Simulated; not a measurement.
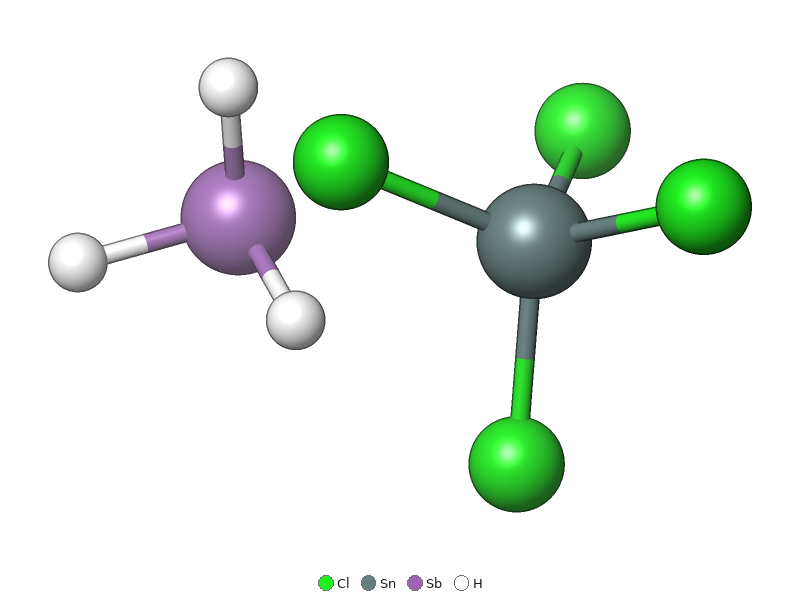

The computed structure is the end point of a PBE0-D4/def2-TZVP optimisation. No frequency run is at hand to confirm it as a minimum. Properties computed with RKS PBE0-D4/def2-TZVP, core potentials on Sb, Sn.

Computed properties:

The species is Cl₄H₃SbSn (`[Cl][Sn]([Cl])([Cl])[Cl].[SbH3]`).
- dipole moment: 0.35 D
- dispersion correction: −35.0 kJ/mol

Cost: the PBE0-D4/def2-TZVP relaxation behind this (9 atoms in its input) needed 48 s of wall time on one NVIDIA H100 GPU, with 2 threads (processor not recorded). The GPU was shared with other jobs. The program was a development build.
